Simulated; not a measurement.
# Stack of 2H-WSe2 under Zr2CS2 MXene, upper layer turned by 180° in a perpendicular field, part 4 of 4

What dipole does a perpendicular field induce in the stack of 2H-WSe2 under Zr2CS2 MXene, upper layer turned by 180°? A positive field points along +c.

Plane-wave DFT, PBE-D3(BJ), built-in PAW (the session's first sound run).

So far. Step 10 (Field on, atoms free, field -0.1 V/Å): The dipole is -0.136 e·Å, -0.0774 e·Å from its value without field. Step 11 (Response, atoms relaxed): The induced dipole is that of a conductor 13.75 Å thick.

### Step 12. With spin-orbit coupling, k-mesh 12×12×1

This step: plane-wave DFT, PBE, fully relativistic PAW with spin-orbit coupling.

Heavy atoms split their bands by spin-orbit coupling, so this run uses fully relativistic files and two-component states.

Contents of input.yaml:

```yaml
crystal:
  lattice:
    - [3.3826690345, 0.0, 0.0]
    - [-1.6913345173, 2.9294773165, 0.0]
    - [0.0, 0.0, 29.9389645483]
  atoms:
    - { symbol: Se, position: [0.3333333333, 0.6666666667, 0.3006115988] }
    - { symbol: W, position: [0.0, 0.0, 0.3557063918] }
    - { symbol: Se, position: [0.3333333333, 0.6666666667, 0.410526401] }
    - { symbol: S, position: [0.0, 0.0, 0.5031960659] }
    - { symbol: Zr, position: [0.6666666667, 0.3333333333, 0.5568428356] }
    - { symbol: C, position: [0.3333333333, 0.6666666667, 0.6011335077] }
    - { symbol: Zr, position: [0.0, 0.0, 0.6460633702] }
    - { symbol: S, position: [0.6666666667, 0.3333333333, 0.6993884012] }
kpoints:
  mp_grid: { grid: [12, 12, 1] }
  band_path:
    path: [[0, 0, 0], [0.5, 0, 0], [0.33333333, 0.33333333, 0], [0, 0, 0]]
    npoints: 16
hamiltonian:
  xc: pbe
  pseudopotentials: { kind: paw_fr }
magnetization:
  noncollinear: true
  spin_orbit: true
scf:
  occupations: { method: fermi_dirac, width: 0.02585 }
  convergence: { dr2_threshold: 1.0e-09 }
efield:
  axis: 3
  dipole_correction: true
  ramp_position: 0.97
  ramp_width: 0.06
  amplitude: 0
output:
  write_potential: true
  write_density: true
  volumetric_format: npy
```

Started as:

```console
> dft run input.yaml --threads 4 --pin off --max-ram 6144MiB --backend cpu --events-out ev --progress --plain --runs-dir out
```

Numbers of over 12 decimals in the logs are rounded to 6 here.

Output:

```text
[...]
non-collinear run that drives no moment, with spin-orbit: no starting moment large enough to seed its density (crystal.atoms[].spin), no starting occupations that ask for one, no magnetisation constraint and no magnetic field, so the semilocal B_xc is pinned to zero
Crystal: 8 atoms, lattice volume = 296.679 Å³
Basis set: ecut = 420 eV, 5813 PW (Γ)
Bands: 104, of which v1, the nominal top of the filled ones, is band 86 counted from 1 (85 counted from 0)
Symmetry: 6 space group operations + 6 with time reversal
[...]
k-points: 19 of 144 (time reversal used)
Projection manifold: j_resolved (fully-relativistic pseudo-atomic orbitals)
[...]
SCF iter   1: F=—  HF=-31784.555557 eV  |F-HF|=—  |Δ(HF+E_count)|=         —  Δρ=5.63e-2  dr2=9.99e1  dr2_m=0.00e0 (ungated)  ethr=3.10e-3  |M|=0.00e0 ∫|m|=0.00e0 μB  |m|>n=0.0e0 m-floor=0.0e0 τ_xc=0.0e0  β_m=1.00  p=0.000 e·Å  D=8.77e-8 V/Å  ΔV_dip=-0.00 eV  dr2_dipole=3.64e1  V_vac-E_F(+/−)=7.17/7.17 eV  ⟨swp⟩=8.1  Hψ=9577  notcnv=0  defer=34
[...]
spin=Noncollinear: LDOS preconditioning applied to the charge; magnetization (m_x, m_y, m_z) channels mix plain (no charge-response kernel on spin).
SCF iter   2: F=—  HF=-31827.458854 eV  |F-HF|=—  |Δ(HF+E_count)|=    4.29e1  Δρ=1.57e-1  dr2=2.43e3  dr2_m=0.00e0 (ungated)  ethr=3.10e-3  |M|=0.00e0 ∫|m|=0.00e0 μB  |m|>n=0.0e0 m-floor=0.0e0 τ_xc=0.0e0  β_m=0.37  p=-0.251 e·Å  D=-1.53e-1 V/Å  ΔV_dip=4.57 eV  dr2_dipole=1.07e3  V_vac-E_F(+/−)=4.88/0.31 eV  ⟨swp⟩=13.1  Hψ=9015  notcnv=0  defer=163  recentre
[...]
SCF iter  17: F=-31779.853948 eV  HF=-31779.853948 eV  |F-HF|=1.13e-10  |Δ(HF+E_count)|=  8.26e-10  Δρ=5.07e-7  dr2=4.93e-10  dr2_m=0.00e0 (ungated)  ethr=1.16e-12  |M|=0.00e0 ∫|m|=0.00e0 μB  |m|>n=0.0e0 m-floor=0.0e0 τ_xc=0.0e0  p=-0.065 e·Å  D=-3.95e-2 V/Å  ΔV_dip=1.18 eV  dr2_dipole=2.27e-13  V_vac-E_F(+/−)=6.18/5.00 eV  ⟨swp⟩=13.4  Hψ=9308  notcnv=0
SCF 1 converged in 17 iterations: F = -31779.853948 eV  dr2 = 4.93e-10
[...]
SCF converged after 17 iterations
Magnetization: |M| = 0.0000 μB,  M = (+0.0000, +0.0000, +0.0000) μB
Absolute magnetization: 0.0000 μB (∫|m|)
  site 0: m = (+0.0000, +0.0000, +0.0000) μB, |m| = 0.0000 μB  (R = 1.05 Å)
  site 1: m = (+0.0000, +0.0000, +0.0000) μB, |m| = 0.0000 μB  (R = 1.05 Å)
  site 2: m = (+0.0000, +0.0000, +0.0000) μB, |m| = 0.0000 μB  (R = 1.05 Å)
  site 3: m = (+0.0000, +0.0000, +0.0000) μB, |m| = 0.0000 μB  (R = 1.04 Å)
  site 4: m = (+0.0000, +0.0000, +0.0000) μB, |m| = 0.0000 μB  (R = 0.97 Å)
  site 5: m = (+0.0000, +0.0000, +0.0000) μB, |m| = 0.0000 μB  (R = 0.97 Å)
  site 6: m = (+0.0000, +0.0000, +0.0000) μB, |m| = 0.0000 μB  (R = 0.98 Å)
  site 7: m = (+0.0000, +0.0000, +0.0000) μB, |m| = 0.0000 μB  (R = 1.04 Å)
Free energy (F): -31779.853948 eV
[...]
Internal energy: -31779.852710 eV  (E = F + TS)
E sigma→0 (E₀):  -31779.853329 eV
Entropy (-TS):   -0.001238 eV (-0.155 meV/atom)
Fermi energy:    2.880541 eV
Dipole field:    D = -0.039483 V/Å  (p = -0.064734 e·Å, saw-weighted, corrected)
Work function:   Φ+ = 6.1833 eV   Φ− = 5.0012 eV
[...]
--- Band table (eV; the first three rows and the last of 19) ---
  k-point 0: bands = [... 82 lower, 3.3102, 3.3102, 3.3770, 3.3770, 4.2750, 4.2750, 4.2788, 4.2788, ... 14 higher]
  k-point 1: bands = [... 82 lower, 2.9104, 2.9477, 2.9877, 2.9915, 4.1644, 4.1657, 4.6163, 4.6176, ... 14 higher]
  k-point 2: bands = [... 82 lower, 2.4943, 2.5062, 2.5464, 2.5481, 3.6930, 3.6963, 4.8330, 4.8965, ... 14 higher]
  k-point 18: bands = [... 82 lower, 0.7542, 0.7556, 2.4751, 2.9605, 3.9755, 3.9981, 5.3710, 5.4209, ... 14 higher]
```

The job ended after 3.1 min (4 threads of Arm Neoverse V2, shared host; peak memory 3.1 GiB).

Numbers from this step:

| Item | Value |
| --- | --- |
| energy at zero smearing | -31779.8533 eV |
| work function, upper face | 6.183 eV |
| work function, lower face | 5.001 eV |
| dipole along the normal | -0.06473 e·Å |
| step between the vacuum levels | 1.182 eV |

Electronic bands along the path, in eV, zero at the Fermi level:

```tsv
point	band 83	band 84	band 85	band 86	band 87	band 88	band 89	band 90
Γ	0.43	0.43	0.50	0.50	1.39	1.39	1.40	1.40
M	-0.95	-0.95	-0.46	-0.46	-0.44	-0.44	1.87	1.87
K	-2.13	-2.12	-0.41	0.08	1.09	1.12	2.49	2.54
Γ	0.43	0.43	0.50	0.50	1.39	1.39	1.40	1.40
```

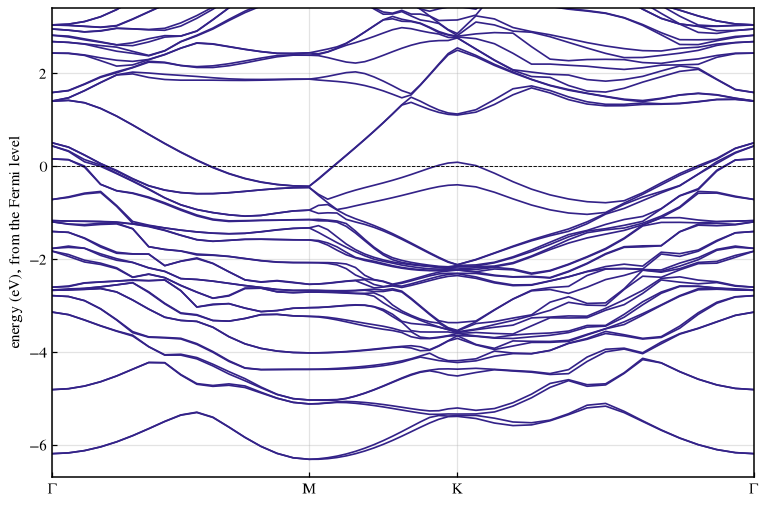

Electronic bands along the path.

The work function of the upper face is 6.18 eV.

### Step 13. With spin-orbit coupling, k-mesh 12×12×1, field 0.1 V/Å

The same in a field along the normal.

input.yaml, as its differences from that of step 12:

```diff
@@ -16,5 +16,3 @@
   mp_grid: { grid: [12, 12, 1] }
-  band_path:
-    path: [[0, 0, 0], [0.5, 0, 0], [0.33333333, 0.33333333, 0], [0, 0, 0]]
-    npoints: 16
+  band_path: { path: [[0, 0, 0], [0.12, 0, 0]], npoints: 24 }
 hamiltonian:
@@ -33,3 +31,3 @@
   ramp_width: 0.06
-  amplitude: 0
+  amplitude: 0.1
 output:
```

Output:

```text
[...]
Crystal: 8 atoms, lattice volume = 296.679 Å³
Basis set: ecut = 420 eV, 5813 PW (Γ)
Bands: 104, of which v1, the nominal top of the filled ones, is band 86 counted from 1 (85 counted from 0)
Symmetry: 6 space group operations + 6 with time reversal
[...]
k-points: 19 of 144 (time reversal used)
[...]
k-point 0: bands = [... 82 lower, 3.3205, 3.3205, 3.3874, 3.3874, 4.2849, 4.2849, 4.2887, 4.2887, ... 14 higher]
  k-point 1: bands = [... 82 lower, 2.9030, 2.9429, 2.9961, 3.0006, 4.1749, 4.1758, 4.6262, 4.6275, ... 14 higher]
  k-point 2: bands = [... 82 lower, 2.4920, 2.5072, 2.5510, 2.5522, 3.7033, 3.7070, 4.8038, 4.8859, ... 14 higher]
  k-point 18: bands = [... 82 lower, 0.7686, 0.7777, 2.4529, 2.9381, 3.9543, 3.9769, 5.3728, 5.4299, ... 14 higher]
[key lines of the parts left out:]
SCF converged after 18 iterations
Magnetization: |M| = 0.0000 μB,  M = (+0.0000, +0.0000, +0.0000) μB
Free energy (F): -31779.851223 eV
Fermi energy:    2.875254 eV
Dipole field:    D = 0.006232 V/Å  (p = 0.010218 e·Å, saw-weighted, corrected)
```

Run time: 2.5 min. Hardware: 4 threads; peak memory 3.1 GiB.

Numbers from this step:

| Property | Result |
| --- | --- |
| energy at zero smearing | -31779.8506 eV |
| dipole along the normal | 0.01022 e·Å |

The dipole is 0.0102 e·Å.

### Step 14. Spin splitting near the zone centre

This step: plane-wave DFT, PBE, fully relativistic PAW with spin-orbit coupling; spin splitting near the zone centre.

Levels that meet at the zone centre are followed outwards; a split that grows in proportion to k gives the Rashba parameter as ΔE/2k.

This step gave:

| Item | Value |
| --- | --- |
| largest split over 2k that stays linear in k | 0.1057 eV Å |

Groups of levels that meet at the zone centre and whose split, tested at two k, grows in proportion to k or stays under 1 meV; groups that fail this test are left out. Spin splitting, by row:

```tsv
level at the first point (eV from the Fermi level)	states	split at k = 0.032 1/A (eV)	split over 2k (eV Å)
-1.427	2	1.00e-4	0
-1.161	2	2.00e-4	0
-0.721	2	0.0068	0.1057
1.597	2	0.0028	0.04352
```

### Step 15. The same run with other settings

This step: plane-wave DFT, PBE-D3(BJ), built-in PAW.

A run with a changed input: it repeats the earlier run at 0.1 V/Å with efield.amplitude from 0.1 to -0.3 and efield.dipole_correction from true to false.

input.yaml, the sections that differ from step 13:

```yaml
kpoints:
  mp_grid: { grid: [18, 18, 1] }
  band_path:
    path: [[0, 0, 0], [0.5, 0, 0], [0.33333333, 0.33333333, 0], [0, 0, 0]]
    npoints: 16
hamiltonian:
  xc: pbe
  dispersion: d3bj
scf:
  occupations: { method: fermi_dirac, width: 0.02585 }
  convergence: { dr2_threshold: 1.0e-10 }
efield:
  axis: 3
  dipole_correction: false
  ramp_position: 0.97
  ramp_width: 0.06
  amplitude: -0.3
# crystal, output: as in step 13
# magnetization: removed
```

Output:

```text
[...]
Crystal: 8 atoms, lattice volume = 296.679 Å³
Basis set: ecut = 420 eV, 5813 PW (Γ)
Bands: 52, of which v1, the nominal top of the filled ones, is band 43 counted from 1 (42 counted from 0)
Symmetry: 6 space group operations
[...]
k-points: 37 of 324 (time reversal used)
[...]
SCF iter   1: F=—  HF=-31758.043649 eV  |F-HF|=—  |Δ(HF+E_count)|=         —  Δρ=2.53e-2  dr2=1.10e2  ethr=1.77e-3  p=-0.089 e·Å  V_vac-E_F(+/−)=1.73/9.17 eV  ⟨swp⟩=8.8  Hψ=8286  notcnv=0  defer=13
[...]
SCF iter  16: F=-31756.244561 eV  HF=-31756.244561 eV  |F-HF|=7.28e-11  |Δ(HF+E_count)|=  3.64e-12  Δρ=4.64e-8  dr2=5.76e-12  ethr=1.00e-12  p=-0.531 e·Å  V_vac-E_F(+/−)=2.98/9.23 eV  ⟨swp⟩=14.4  Hψ=6426  notcnv=0
SCF 1 converged in 16 iterations: F = -31756.244561 eV  dr2 = 5.76e-12
[...]
SCF converged after 16 iterations
Free energy (F): -31756.244561 eV
[...]
Internal energy: -31756.240197 eV  (E = F + TS)
E sigma→0 (E₀):  -31756.242379 eV
Entropy (-TS):   -0.004364 eV (-0.546 meV/atom)
Fermi energy:    2.819873 eV
Dipole field:    D = -0.324097 V/Å  (p = -0.531374 e·Å, saw-weighted)
Work function:   not extracted (applied field tilts the vacuum); planar V_es + V_field profile in the machine report
[...]
--- Band table (eV; the first three rows and the last of 37) ---
  k-point 0: bands = [... 39 lower, 2.1695, 3.0604, 3.2666, 3.2666, 4.2051, 4.2051, 4.3631, 5.5952, ... 5 higher]
  k-point 1: bands = [... 39 lower, 2.2690, 2.8862, 3.0210, 3.0724, 4.1827, 4.3889, 4.5141, 5.5012, ... 5 higher]
  k-point 2: bands = [... 39 lower, 2.1433, 2.3520, 2.7331, 2.8543, 3.9509, 4.6959, 4.7849, 5.3186, ... 5 higher]
  k-point 36: bands = [... 39 lower, 0.5952, 0.6679, 0.7767, 2.8276, 4.1164, 5.3400, 5.5826, 5.5857, ... 5 higher]
```

Run time: 29 s. Hardware: 4 threads; peak memory 1.1 GiB.

```tsv
quantity	this run	earlier run	difference
dipole along the normal (e·Å)	-0.5314	0.01748	-0.55
```

The applied field differs, and the slope found earlier predicts a dipole of -0.285 e·Å; this run gives -0.531 e·Å, 0.25 e·Å less.

With the dipole correction off, the periodic images add a field of their own to the typed one.

These numbers are not those of the isolated slab.

### Step 16. The same run with other settings

An input spoilt on purpose, to show how the run answers: it repeats the earlier run at 0.1 V/Å with efield.ramp_position from 0.97 to 0.504, and scf.max_iter set to 60.

input.yaml, as its differences from that of step 15:

```diff
@@ -25,8 +25,9 @@
   convergence: { dr2_threshold: 1.0e-10 }
+  max_iter: 60
 efield:
   axis: 3
-  dipole_correction: false
-  ramp_position: 0.97
+  dipole_correction: true
+  ramp_position: 0.504
   ramp_width: 0.06
-  amplitude: -0.3
+  amplitude: 0.1
 output:
```

Output:

```text
Engine: dft, aarch64-unknown-linux-gnu
Pseudopotentials: kind: paw
Pseudopotential: Se, paw, valence charge 16, recommended cutoff 420 eV (normal), Se.paw
Pseudopotential: W, paw, valence charge 14, recommended cutoff 420 eV (normal), W.paw
Pseudopotential: S, paw, valence charge 6, recommended cutoff 420 eV (normal), S.paw
Pseudopotential: Zr, paw, valence charge 12, recommended cutoff 420 eV (normal), Zr.paw
Pseudopotential: C, paw, valence charge 4, recommended cutoff 420 eV (normal), C.paw
Functional definition: PBE
  parameter kappa = 0.804
  parameter beta = 0.066725
  exchange = pbe_x(kappa = kappa, mu = beta*pi^2/3)
  correlation = pbe_c(beta = beta)
Crystal: 8 atoms, lattice volume = 296.679 Å³
Basis set: ecut = 420 eV, 5813 PW (Γ)
Bands: 52, of which v1, the nominal top of the filled ones, is band 43 counted from 1 (42 counted from 0)
Symmetry: 6 space group operations
Space group: P3m1 (ITA 156), of the structure as read, at distance tolerance 6.7e-5 Å
k-points: 37 of 324 (time reversal used)
Non-local potential: Se, projectors of the file, l = 0: 2, l = 1: 2, l = 2: 3, l = 3: 1
Non-local potential: W, projectors of the file, l = 0: 3, l = 1: 2, l = 2: 2, l = 3: 1
Non-local potential: S, projectors of the file, l = 0: 2, l = 1: 2, l = 2: 2
Non-local potential: Zr, projectors of the file, l = 0: 3, l = 1: 2, l = 2: 2, l = 3: 2
Non-local potential: C, projectors of the file, l = 0: 2, l = 1: 2, l = 2: 1
PAW form: soft (Blöchl's): semilocal exchange-correlation on the pseudo side does not see the compensation charge
PAW one-centre angular grid: Se, 590 points (default); XC on 64 Gauss nodes
PAW one-centre angular grid: W, 590 points (default); XC on 64 Gauss nodes
PAW one-centre angular grid: S, 110 points (default); XC on 64 Gauss nodes
PAW one-centre angular grid: Zr, 590 points (default); XC on 64 Gauss nodes
PAW one-centre angular grid: C, 110 points (default); XC on 64 Gauss nodes
Initial density: superposition of atomic densities (neutral atoms: chi_scale 0, normalization atom, screened), built separately for each of the 2 bonded fragments (scf.initial_density.interfragment_charge_transfer: auto; true builds it for the cell as a whole; a typed value also counts as a typed key of the start: scf.initial_density.chi_scale says what that changes, if anything)
Initial wavefunctions: pseudopotential atomic-orbital guess
Functional: x = pbe(κ = 0.804, μ = 0.219515), c = pbe(β = 0.066725)
Error: efield: ion 3 (S) at fractional coordinate 0.5032 along the field axis lies inside the sawtooth ramp with 2 of the planes that the density is read on at each end, [0.4947, 0.5733] — the ramp must sit in vacuum (an ion there feels the fictitious reversed slope); set or move the ramp (efield.ramp_position / ramp_width) or move the geometry
```

Run time: 0.33 s. Hardware: 4 threads; peak memory 0.51 GiB.

The input was rejected at the start.

The program's message: “Error: efield: ion 3 (S) at fractional coordinate 0.5032 along the field axis lies inside the sawtooth ramp with 2 of the planes that the density is read on at each end, [0.4947, 0.5733] — the ramp mu …”

The fault put into the input: the ramp among the atoms.

### Step 17. Results

```
gap without field                                       : none
work function, upper face                               : 6.17 eV
step between the vacuum levels                          : 1.06 eV
equivalent conductor thickness, atoms held              : 13.8 Å
equivalent conductor thickness, atoms relaxed           : 13.7 Å
largest split over 2k that stays linear in k at 0.1 V/Å : 0.106 eV Å
```

**Reading.** The induced dipole equals that of a perfect conductor 13.82 Å thick, while the outer atoms lie 11.94 Å apart. The two faces differ: the vacuum level above lies 1.06 eV higher than the one below. There is no gap over 0.03 eV, with or without the field. The main runs have no spin polarisation; a magnetic state could lie lower and would change these results. The field series itself is without spin-orbit coupling. The MXene's terminations sit over the metal atoms of its far layer; the site over carbon or nitrogen, which some compounds prefer, was not run.

[Logs are printed without paths, hosts, clocks, repeated set-up lines and the standing remarks that a program may print on its own settings, such as how far it seeks lower states.]

[Hosts, paths, dates, database ids (printed as entryN), source tags and the programs' standing remarks are cut or masked in the printed files.]

[Maps of the electrostatic potential energy from the program leave out the sawtooth potential of an applied field or a dipole correction, so their vacuum need not be flat; planar profiles and work functions include it.]
